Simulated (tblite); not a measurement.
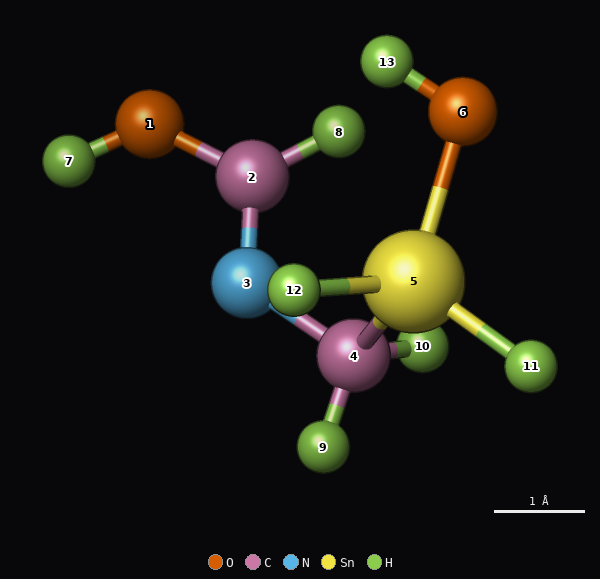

Figure 1. The structure (ball-and-stick view, seen at a tilt; atoms are numbered from 1 in the order of the input). Sticks mark near contacts. Bond lengths as drawn: C–H 1.08 to 1.11 Å, C–N 1.26 to 1.54 Å, C–O 1.36 Å, C–Sn 2.12 Å, H–O 0.99 to 1.02 Å, H–Sn 1.72 to 1.79 Å and O–Sn 1.98 Å.

C2H7NO2Sn: single-point calculation

- system: C2H7NO2Sn, SMILES OC=N[CH2][SnH2][OH]
- method: GFN1-xTB, R-SCC (tblite 0.8.0)

The geometry: force field.

The input (script.py)
```python
"""GFN1-xTB single point with ASE"""
import json
import numpy as np
from ase import Atoms
from tblite.ase import TBLite
from ase.units import Hartree
from ase.units import Debye

system = Atoms(
    symbols=["O", "C", "N", "C", "Sn", "O", "H", "H", "H", "H", "H", "H", "H"],
    positions=[
        [-2.556400, -0.569400, 1.336900],
        [-1.538900, -0.610600, 0.439500],
        [-0.395200, -0.957500, 0.853400],
        [0.869900, -1.048100, -0.015500],
        [1.463200, 0.890900, -0.623400],
        [0.039300, 1.813300, -1.653000],
        [-2.459600, -0.731700, 2.313300],
        [-1.658100, -0.359500, -0.612300],
        [1.626900, -1.538100, 0.578100],
        [0.551700, -1.664300, -0.886200],
        [2.890700, 0.746000, -1.568700],
        [1.840900, 1.852200, 0.839000],
        [-0.654100, 2.142000, -0.986400],
    ],
)
start = system.get_positions()

system.calc = TBLite(method="GFN1-xTB", electronic_temperature=100, verbosity=0)
print(f"E: {system.get_potential_energy() / Hartree:.6f} Eh")
print(f"Dipole: {np.linalg.norm(system.get_dipole_moment()) / Debye:.4f} D")
for a, q in zip(system, system.get_charges()):
    print(f"{a.symbol}{a.index + 1} {q:+.4f}")
json.dump(dict(energy=system.get_potential_energy(), forces=system.get_forces().tolist(), dipole=system.get_dipole_moment().tolist(), charges=system.get_charges().tolist(),
               symbols=system.get_chemical_symbols(), start=start.tolist(), final=system.positions.tolist()), open("results.json", "w"))
```

Run on 1 thread of Intel Xeon @ 2.50GHz (Skylake/Cascade Lake), 189 GiB of memory available, shared host.

Launched with:
```bash
python script.py
```

What the program printed
```
E: -23.010781 Eh
Dipole: 2.6246 D
O1 -0.5217
C2 +0.3958
N3 -0.4169
C4 +0.0519
Sn5 +0.2612
O6 -0.5761
H7 +0.3671
H8 +0.0365
H9 +0.0320
H10 +0.0328
H11 +0.0204
H12 -0.0088
H13 +0.3259
```

Results in brief

| quantity | value |
| --- | --- |
| outcome | converged |
| total energy | −23.010781 hartree |
| largest force | 3.511 eV/Å |
| dipole moment | 2.62 D |
| wall time | 0.63 s |
| peak memory | 0.11 GiB |

Remarks

Settings chosen away from the usual ones: etemp.
